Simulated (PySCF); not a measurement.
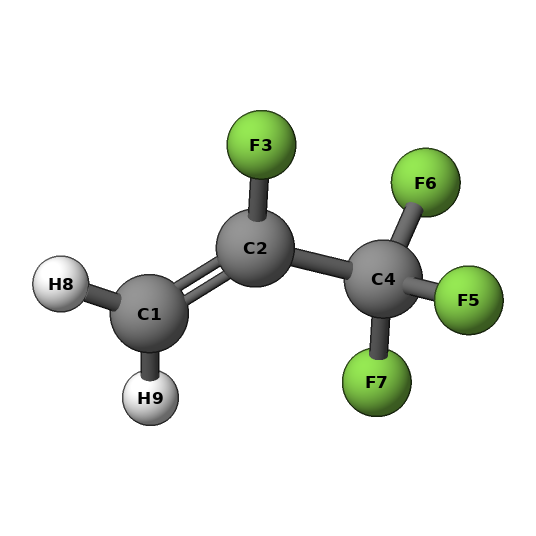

The questions are on Hirshfeld charges. The computed structure is the end point of a PBE0-D3(BJ)/def2-SVP optimisation. No frequency run is at hand to confirm it as a minimum. Method: PBE0/pcSseg-1 in benzene (IEF-PCM) (PySCF 2.14.0).

Give the Hirshfeld charges atom by atom.

| atom | value (e) |
| --- | --- |
| C1 | −0.10 |
| C2 | 0.05 |
| F3 | −0.07 |
| C4 | 0.25 |
| F5 | −0.09 |
| F6 | −0.09 |
| F7 | −0.07 |
| H8 | 0.07 |
| H9 | 0.06 |

Time and hardware: the PBE0/pcSseg-1 NMR shielding run behind this (9 atoms in its input) took 24 s of wall time on one thread (processor not recorded).
